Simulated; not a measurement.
**Ligand exchange: InH(CH3)Br + Sn(CH3)Cl → InH(CH3)Cl + Sn(CH3)Br**

Gas-phase species: InH(CH3)Br, singlet; Sn(CH3)Cl, singlet; InH(CH3)Cl, singlet; Sn(CH3)Br, singlet. The partners trade Br for Cl: In–Br and Sn–Cl bonds give way to In–Cl and Sn–Br.

Shapes, held fixed at every level: PBE0-D4/def2-TZVP. Programs: an electronic-structure code. The zero-point and thermal change to 298 K, harmonic and unscaled (PBE0-D4/def2-TZVP), is +0.1 kJ/mol.

```csv
level,kind,ΔH(298 K) (kJ/mol),less CCSD(T)/def2-TZVPP
SPW92/def2-TZVPP,LDA,+2.0,-1.0
B3LYP-D4/def2-TZVPP,global hybrid,+1.9,-1.1
PBE0-D4/def2-TZVPP,global hybrid,+2.0,-1.0
r2SCAN0-D4/def2-TZVPP,global hybrid,+2.3,-0.7
wB97X-V/def2-TZVPP,range-separated hybrid,+3.2,+0.2
MP2/def2-SVP,perturbation theory,-1.1,-4.1
CCSD(T)/def2-SVP,coupled cluster or CI,-0.5,-3.5
CCSD(T)/def2-TZVPP,coupled cluster or CI,+3.0,0.0
```

The highest level, CCSD(T)/def2-TZVPP, gives ΔH(298 K) = +3.0 kJ/mol; the levels span -1.1 to +3.2. That is about zero within the method's error. They disagree on the sign: 6 of 8 are positive. The column of differences is taken from that level and isn't an error. No measured value is set beside it here. For atoms past krypton def2 sets carry core potentials with scalar relativity. Relativity is left out for Br. Outer-core shells of Br, In, Sn are correlated, in sets that cover them unevenly.

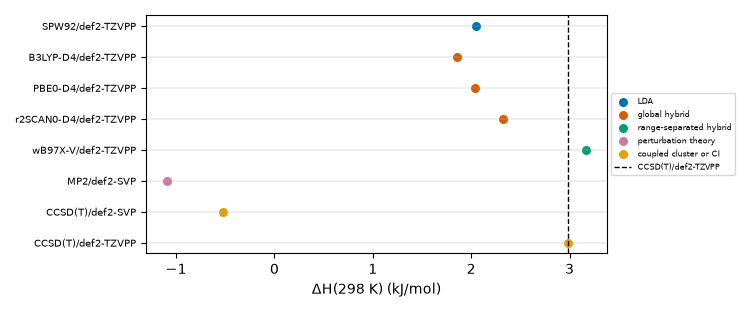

The values of the table, level by level.

Cost: 32 timed runs behind this (inputs of 6 to 7 atoms) took 0.6 to 83 s of wall time each (median 3.5 s), on 2 to 4 threads of Arm Neoverse V2 (where recorded). Of these: CCSD(T)/def2-SVP single point (4 runs), 1.1 to 4.3 s each; PBE0-D4/def2-TZVP vibrational analysis (4 runs), 33 to 83 s each. The times give a sense of scale, and aren't a controlled comparison. Some hosts were shared, so the times are rough. The program was a development build.
